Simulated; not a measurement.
Run report: EuFe₂P₂, geometry relaxation (part 1 of 2)

System: EuFe₂P₂ (5 atoms in the cell).
Method: DFT PBE+U, scalar-relativistic, plane waves, PAW, Ueff = 6 eV on Eu f, spin-polarised.

Figures and captions count atoms from 1; the log counts them from 0 in places.

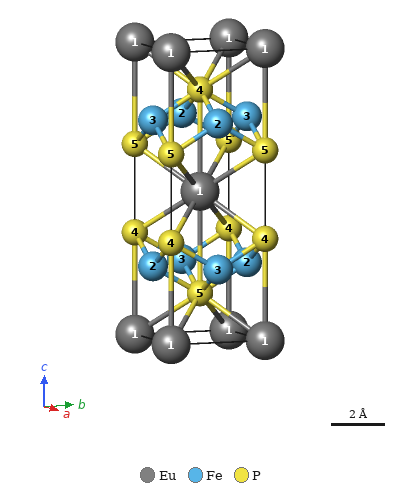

*The starting structure (ball-and-stick view of the cell 2 times as large as that of the calculation, set on its symmetry axes, seen slightly off an axis; atoms are numbered from 1 in the order of the input).*

### Results in brief

| quantity | value |
| --- | --- |
| outcome | converged |
| space group (tolerance 0.01 Å) | I4/mmm (139) |
| electrons treated | 59 |
| free energy | −19242.9516 eV |
| Fermi energy | 13.978 eV |
| gap on the k-point mesh | none (metallic) |
| net moment of the cell | 6.93 μB |
| integrated absolute moment | 7.29 μB |
| pressure | 0.04 GPa |
| final volume | 80.25 Å³ |
| largest force (length of the vector) at the end | 0.001 eV/Å |
| final cell | a = 6.161 Å, b = 6.161 Å, c = 6.161 Å, α = 144.02°, β = 144.02°, γ = 51.79° |
| hardware | 2 threads of Arm Neoverse V2, 24 GiB of memory available, shared host |
| wall time | 3.2 min (CPU time 6.2 min) |
| peak memory | 1.8 GiB |

### Remarks

DFT+U on an f shell has many self-consistent states, and spin–orbit coupling is left out here.

### The input
```yaml
crystal:
  lattice:
    - [-1.9018640417, 1.9018640417, 5.5466771015]
    - [1.9018640417, -1.9018640417, 5.5466771015]
    - [1.9018640417, 1.9018640417, -5.5466771015]
  atoms:
    - { symbol: Eu, position: [0.0, 0.0, 0.0], spin: 7.58 }
    - { symbol: Fe, position: [0.25, 0.75, 0.5], spin: -0.1 }
    - { symbol: Fe, position: [0.75, 0.25, 0.5], spin: -0.1 }
    - { symbol: P, position: [0.3485581827, 0.3485581827, 0.0] }
    - { symbol: P, position: [0.6514418173, 0.6514418173, 0.0] }
basis:
  ecutwfc: 420
  ecutrho_ratio: 4
kpoints:
  mp_grid: { grid: [14, 14, 14] }
hamiltonian:
  xc: pbe
  hubbard: { sites: [{ species: Eu, l: f, u_eff: 6.0 }] }
scf:
  occupations: { method: gaussian, width: 0.05 }
  lower_state_search: "off"
output:
  forces: true
  stress: true
  eigenvalues: true
  populations: true
magnetization:
  spin_polarized: true
relax:
  f_tol: 0.01
  max_steps: 40
  cell: { stress_tol: 0.1, fix: [volume] }
checkpoint:
  read: start.run
  write: ck
  compress: false
  write_wavefunctions: false
  write_every: 100000
```

Command:
```bash
dft run input.yaml --threads 2 --pin off --max-ram 5120MiB --backend cpu --events-out ev --progress --plain --runs-dir out
```

### What the program printed
```
Warning: checkpoint.read: spin seed differs: saved 2c0c044e8f4d…, current 650ed17f2a77…; the loaded state replaces the seed-built initial guess (but the starting_ns of a DFT+U solve that opens without the state's occupation matrices), so the run may converge into the producing seed's basin, or, where the symmetry group that follows from this deck's starting moments and starting_ns does not hold the saved magnetisation, lose that magnetisation at its first build. Where atoms have moved since the state was saved, this difference can also decide whether moments are moved with them. A self-consistent run of this deck without the state starts from its starting moments and, under a DFT+U term, its starting_ns
basis.fft_grid_basis auto: the FFT boxes are laid along the combinations [[1, 0, 1], [0, 1, 1], [0, 0, 1]] of the cell's own vectors, 3.804, 3.804 and 6.164 Å long. The dense box has 27×27×45 points. Along the cell's own vectors, as sized, it would have 45×45×45, 2.78 times as many. Of the 16 symmetry operations that the crystal satisfies within crystal.symmetry.tolerance (time reversal apart; of a slab, those that keep its plane) the dense box along the cell's own vectors carries 16, and the one as laid loses 12 of those. basis.fft_grid_basis: typed keeps the cell's own vectors: state it where this run's energies or levels are differenced outside the engine with another run's, or held beside a run that keeps those vectors.
Eu: projections on atomic orbitals take those of the free atom [Kr 4d10] 4f7 5s2 5p6 5d0 6s2, of charge +0.00 (hamiltonian.pseudopotentials.projection_atoms); the dataset's partial waves leave at most 1.0e-3 of an orbital's norm unspanned inside its sphere
Fe: projections on atomic orbitals take those of the free atom [Ne] 3s2 3p6 3d6 4s2, of charge +0.00 (hamiltonian.pseudopotentials.projection_atoms); the dataset's partial waves leave at most 1.1e-6 of an orbital's norm unspanned inside its sphere
P: projections on atomic orbitals take those of the free atom [Ne] 3s2 3p3, of charge +0.00 (hamiltonian.pseudopotentials.projection_atoms); the dataset's partial waves leave at most 1.0e-7 of an orbital's norm unspanned inside its sphere
Engine: dft, aarch64-unknown-linux-gnu
Pseudopotentials: kind: paw
Pseudopotential: Eu, paw, valence charge 17, recommended cutoff 420 eV (normal), Eu.paw
Pseudopotential: Fe, paw, valence charge 16, recommended cutoff 420 eV (normal), Fe.paw
Pseudopotential: P, paw, valence charge 5, recommended cutoff 420 eV (normal), P.paw
Functional definition: PBE
  parameter kappa = 0.804
  parameter beta = 0.06672455060314922
  exchange = pbe_x(kappa = kappa, mu = beta*pi^2/3)
  correlation = pbe_c(beta = beta)
Crystal: 5 atoms, lattice volume = 80.251 Å³
Basis set: ecut = 420 eV, 1591 PW (Γ), FFT grids on a1+a3, a2+a3, a3, exchange–correlation on 54×54×90 points (8 copies of the dense FFT grid, shifted against one another)
Bands: 41, of which v1, the nominal top of the filled ones, is band 30 counted from 1 (29 counted from 0)
Symmetry: 16 space group operations
Space group: I4/mmm (ITA 139), of the structure as read, at distance tolerance 4.3e-5 Å
Magnetic group: BNS 139.531 (UNI 1191), of the structure as read, at distance tolerance 4.3e-5 Å
k-points: 244 of 2744
Non-local potential: Eu, projectors of the file, l = 0: 3, l = 1: 2, l = 2: 2, l = 3: 3
Non-local potential: Fe, projectors of the file, l = 0: 3, l = 1: 2, l = 2: 3, l = 3: 1
Non-local potential: P, projectors of the file, l = 0: 2, l = 1: 2, l = 2: 2
PAW form: soft (Blöchl's): semilocal exchange-correlation on the pseudo side does not see the compensation charge
PAW one-centre angular grid: Eu, 590 points (default); XC on 64 Gauss nodes
PAW one-centre angular grid: Fe, 590 points (default); XC on 64 Gauss nodes
PAW one-centre angular grid: P, 110 points (default); XC on 64 Gauss nodes
Initial density: read from a saved state, or passed on in memory by an earlier SCF of this step, an earlier step, the calling program or the single point that the run made first
Starting moments: Σ|m| = 7.78 μB on 3 of 5 sites; this step starts from the density that it was given
Initial wavefunctions: pseudopotential atomic-orbital guess
Functional: x = pbe(κ = 0.804, μ = 0.2195149727645171), c = pbe(β = 0.06672455060314922)
iter 1 solved again at ethr=7.67e-7 eV; its pass at ethr=3.10e-3 eV (dr2=4.53e-4 eV) is discarded
SCF iter   1: F=—  HF=-19242.951198 eV  |F-HF|=—  |Δ(HF+E_count)|=         —  Δρ=9.96e-4 (↑9.53e-4 ↓9.96e-4)  dr2=6.50e-5  dr2_m=6.83e-4  M=6.901 μB ∫|m|=7.332 μB  β_m=0.30  ethr=7.67e-7  ⟨swp⟩=3.5  Hψ=151805  notcnv=0
preconditioner: auto → Kerker (q_TF=auto, 2.592 Å⁻¹)  [metal: Δε(μ)=0.002 eV  Ē_g=9.902 eV  σ=0.050 eV  W_gap=0.02  n_scr=24 (ndim 8)  ℏωp=26.5 eV  f_vac=0.000  D(μ)=2.40/eV (n_scr^D=12)]
spin=Collinear: Kerker preconditioning applied to the charge; magnetization (m = ρ↑ − ρ↓) channel mixes plain (no charge-response kernel on spin).
SCF iter   2: F=—  HF=-19242.951314 eV  |F-HF|=—  |Δ(HF+E_count)|=   1.16e-4  Δρ=8.44e-4 (↑8.44e-4 ↓7.89e-4)  dr2=1.47e-5  dr2_m=4.87e-4  M=6.905 μB ∫|m|=7.327 μB  β_m=0.57  ethr=1.10e-7  ⟨swp⟩=1.9  Hψ=26702  notcnv=0
SCF iter   3: F=—  HF=-19242.951635 eV  |F-HF|=—  |Δ(HF+E_count)|=   3.22e-4  Δρ=8.13e-4 (↑3.57e-4 ↓8.13e-4)  dr2=8.05e-4  dr2_m=1.01e-4  M=6.921 μB ∫|m|=7.312 μB  β_m=0.52  ethr=2.50e-8  ⟨swp⟩=3.0  Hψ=45175  notcnv=0
SCF iter   4: F=—  HF=-19242.951585 eV  |F-HF|=—  |Δ(HF+E_count)|=   4.99e-5  Δρ=3.65e-4 (↑3.65e-4 ↓1.18e-4)  dr2=1.56e-4  dr2_m=1.66e-5  M=6.929 μB ∫|m|=7.300 μB  β_m=0.45  ethr=2.50e-8  ⟨swp⟩=3.1  Hψ=46248  notcnv=0
SCF iter   5: F=—  HF=-19242.951573 eV  |F-HF|=—  |Δ(HF+E_count)|=   1.21e-5  Δρ=1.27e-4 (↑1.27e-4 ↓8.98e-5)  dr2=3.79e-6  dr2_m=8.13e-6  M=6.931 μB ∫|m|=7.298 μB  β_m=0.73  ethr=2.50e-8  ⟨swp⟩=2.0  Hψ=33585  notcnv=0
SCF iter   6: F=—  HF=-19242.951583 eV  |F-HF|=—  |Δ(HF+E_count)|=   1.00e-5  Δρ=2.27e-5 (↑2.27e-5 ↓1.83e-5)  dr2=1.44e-7  dr2_m=2.81e-7  M=6.933 μB ∫|m|=7.295 μB  β_m=0.86  ethr=6.42e-9  ⟨swp⟩=2.4  Hψ=34346  notcnv=0
SCF iter   7: F=-19242.951584 eV  HF=-19242.951584 eV  |F-HF|=1.69e-8  |Δ(HF+E_count)|=   4.30e-7  Δρ=7.91e-6 (↑7.91e-6 ↓5.25e-6)  dr2=3.18e-8  dr2_m=2.13e-8  M=6.933 μB ∫|m|=7.295 μB  ethr=1.69e-10  ⟨swp⟩=8.1  Hψ=98562  notcnv=0
SCF 1 converged in 7 iterations: F = -19242.951584 eV  dr2 = 3.18e-8
  greatest PAW one-centre occupation: 1.000 electrons in one spin orbital (limit 2), on the Fe atom at site 2 (counted from 0), in its partial waves of l = 0
relax step   1: F+E_penalty+E_count = -19242.95158385 eV  Δ(F+E_penalty+E_count) = +0.000e0 eV  max|allowed force component| = 2.631e-3 eV/Å  Δτ_max = 0.0000 Å  P = +0.074 GPa  Ω = 80.251 Å³  fix = [volume]  reactions: volume +0.074 GPa  (7 SCF iters, dr2 threshold 1.00e-7 eV, accepted)
Initial density: handed on by an earlier stage of this run
Initial wavefunctions: those handed on with the density
iter 1 solved again at ethr=2.82e-8 eV; its pass at ethr=3.10e-3 eV (dr2=1.66e-5 eV) is discarded
SCF iter   1: F=—  HF=-19242.951619 eV  |F-HF|=—  |Δ(HF+E_count)|=         —  Δρ=1.70e-4 (↑1.70e-4 ↓1.48e-4)  dr2=1.85e-5  dr2_m=1.36e-5  M=6.933 μB ∫|m|=7.294 μB  β_m=0.30  ethr=2.82e-8  ⟨swp⟩=3.0  Hψ=115425  notcnv=0
preconditioner: auto → Kerker (q_TF=auto, 2.592 Å⁻¹)  [metal: Δε(μ)=0.007 eV  Ē_g=9.902 eV  σ=0.050 eV  W_gap=0.08  n_scr=24 (ndim 8)  ℏωp=26.5 eV  f_vac=0.000  D(μ)=2.44/eV (n_scr^D=16)]
spin=Collinear: Kerker preconditioning applied to the charge; magnetization (m = ρ↑ − ρ↓) channel mixes plain (no charge-response kernel on spin).
SCF iter   2: F=—  HF=-19242.951622 eV  |F-HF|=—  |Δ(HF+E_count)|=   2.59e-6  Δρ=1.15e-4 (↑1.15e-4 ↓1.05e-4)  dr2=6.01e-6  dr2_m=7.07e-6  M=6.933 μB ∫|m|=7.294 μB  β_m=0.45  ethr=2.82e-8  ⟨swp⟩=1.8  Hψ=23343  notcnv=0
SCF iter   3: F=—  HF=-19242.951625 eV  |F-HF|=—  |Δ(HF+E_count)|=   2.67e-6  Δρ=7.31e-5 (↑7.31e-5 ↓6.30e-5)  dr2=4.74e-6  dr2_m=2.48e-6  M=6.933 μB ∫|m|=7.294 μB  β_m=0.59  ethr=1.02e-8  ⟨swp⟩=2.0  Hψ=30218  notcnv=0
SCF iter   4: F=—  HF=-19242.951626 eV  |F-HF|=—  |Δ(HF+E_count)|=   1.10e-6  Δρ=1.15e-5 (↑7.93e-6 ↓1.15e-5)  dr2=2.79e-7  dr2_m=1.75e-8  M=6.933 μB ∫|m|=7.294 μB  β_m=0.67  ethr=8.03e-9  ⟨swp⟩=2.1  Hψ=29888  notcnv=0
SCF iter   5: F=—  HF=-19242.951626 eV  |F-HF|=—  |Δ(HF+E_count)|=   3.58e-8  Δρ=3.98e-6 (↑3.98e-6 ↓3.33e-6)  dr2=3.32e-8  dr2_m=4.12e-9  M=6.933 μB ∫|m|=7.294 μB  β_m=0.76  ethr=4.73e-10  ⟨swp⟩=2.1  Hψ=28476  notcnv=0
SCF iter   6: F=-19242.951626 eV  HF=-19242.951626 eV  |F-HF|=1.64e-8  |Δ(HF+E_count)|=   1.83e-9  Δρ=3.68e-6 (↑3.68e-6 ↓1.45e-6)  dr2=1.69e-8  dr2_m=2.02e-9  M=6.933 μB ∫|m|=7.294 μB  ethr=4.68e-11  ⟨swp⟩=6.4  Hψ=79891  notcnv=0
SCF 2 converged in 6 iterations: F = -19242.951626 eV  dr2 = 1.69e-8
relax step   2: F+E_penalty+E_count = -19242.95162570 eV  Δ(F+E_penalty+E_count) = -4.185e-5 eV  max|allowed force component| = 1.137e-3 eV/Å  Δτ_max = 0.0002 Å  P = +0.042 GPa  Ω = 80.251 Å³  energy of the carried Pulay correction = -2.257e-6 eV  fix = [volume]  reactions: volume +0.042 GPa  (6 SCF iters, dr2 threshold 2.76e-8 eV, accepted)
Initial wavefunctions: pseudopotential atomic-orbital guess (no wavefunctions were taken with the density)
iter 1 solved again at ethr=7.76e-7 eV; its pass at ethr=3.10e-3 eV (dr2=4.58e-4 eV) is discarded
SCF iter   1: F=—  HF=-19242.951625 eV  |F-HF|=—  |Δ(HF+E_count)|=         —  Δρ=4.37e-6 (↑4.37e-6 ↓2.35e-6)  dr2=2.25e-8  dr2_m=2.88e-9  M=6.933 μB ∫|m|=7.294 μB  β_m=0.30  ethr=7.76e-7  ⟨swp⟩=3.5  Hψ=151832  notcnv=0
eigensolver tolerance schedule: the retry pair's looser diagonalisation over-reported the residual by 20348.28 of it (diagonalisation noise at an unbounded share of the residual, at the tolerance the schedule requests for it); recorded, not acted on — ethr = c·dr2/N_el stays at c = 1.0e-1
spin=Collinear: Kerker preconditioning applied to the charge; magnetization (m = ρ↑ − ρ↓) channel mixes plain (no charge-response kernel on spin).
SCF iter   2: F=—  HF=-19242.951626 eV  |F-HF|=—  |Δ(HF+E_count)|=   7.45e-7  Δρ=2.45e-6 (↑1.51e-6 ↓2.45e-6)  dr2=1.06e-8  dr2_m=7.95e-10  M=6.933 μB ∫|m|=7.294 μB  β_m=0.30  ethr=3.81e-11  ⟨swp⟩=4.0  Hψ=54610  notcnv=0
SCF iter   3: F=—  HF=-19242.951626 eV  |F-HF|=—  |Δ(HF+E_count)|=  5.82e-10  Δρ=1.65e-6 (↑1.65e-6 ↓1.03e-6)  dr2=5.10e-9  dr2_m=5.98e-10  M=6.933 μB ∫|m|=7.294 μB  β_m=0.35  ethr=1.80e-11  ⟨swp⟩=2.0  Hψ=24630  notcnv=0
SCF iter   4: F=—  HF=-19242.951626 eV  |F-HF|=—  |Δ(HF+E_count)|=  5.46e-11  Δρ=1.07e-6 (↑1.07e-6 ↓8.10e-7)  dr2=2.50e-9  dr2_m=3.14e-10  M=6.933 μB ∫|m|=7.294 μB  β_m=0.55  ethr=8.64e-12  ⟨swp⟩=1.1  Hψ=20068  notcnv=0
SCF iter   5: F=-19242.951626 eV  HF=-19242.951626 eV  |F-HF|=3.27e-11  |Δ(HF+E_count)|=  3.27e-11  Δρ=3.30e-7 (↑3.30e-7 ↓2.61e-7)  dr2=1.63e-10  dr2_m=4.29e-11  M=6.933 μB ∫|m|=7.294 μB  ethr=1.00e-12  ⟨swp⟩=6.3  Hψ=98630  notcnv=0
SCF 3 converged in 5 iterations: F = -19242.951626 eV  dr2 = 1.63e-10
relax step   3: F+E_penalty+E_count = -19242.95162611 eV  Δ(F+E_penalty+E_count) = -4.087e-7 eV  max|allowed force component| = 1.150e-3 eV/Å  Δτ_max = 0.0000 Å  P = +0.042 GPa  Ω = 80.251 Å³  fix = [volume]  reactions: volume +0.042 GPa  stress off target by 3.92e-2 GPa on what of the cell is left free  SCF on the basis re-selected at this cell (its energy is not comparable with the rows above)  (5 SCF iters)
```

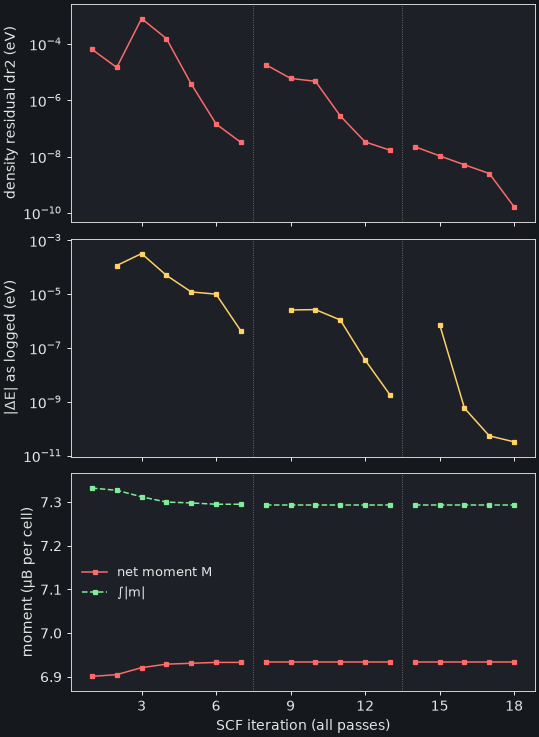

*Convergence of the self-consistent field: density residual dr2, size of the energy change and magnetic moment against the SCF iteration. The dotted lines part the SCF passes of the relaxation: geometry steps, rejected trials and re-solves on a re-selected basis.*

The passes take 7, 6 and 5 iterations. The net moment stays at 6.9 μB per cell.
